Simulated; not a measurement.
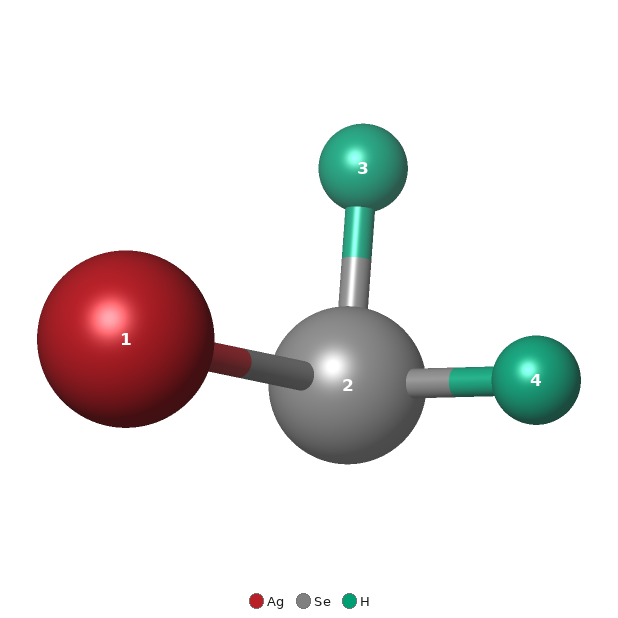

The atoms are numbered. Charge +1, singlet. The computed structure is the end point of a PBE-D4/def2-SVP optimisation. No frequency run is at hand to confirm it as a minimum.

**Describe the coordination of atom 2.**

Se2 has 3 neighbours (Ag1 at 2.55, H3 at 1.49, H4 at 1.49 Å); the arrangement is trigonal pyramidal.

Cost: the calculation behind this (4 atoms in its input) took 6 s (wall time) on 2 threads of Arm Neoverse V1. The host was shared, and the program was a development build.
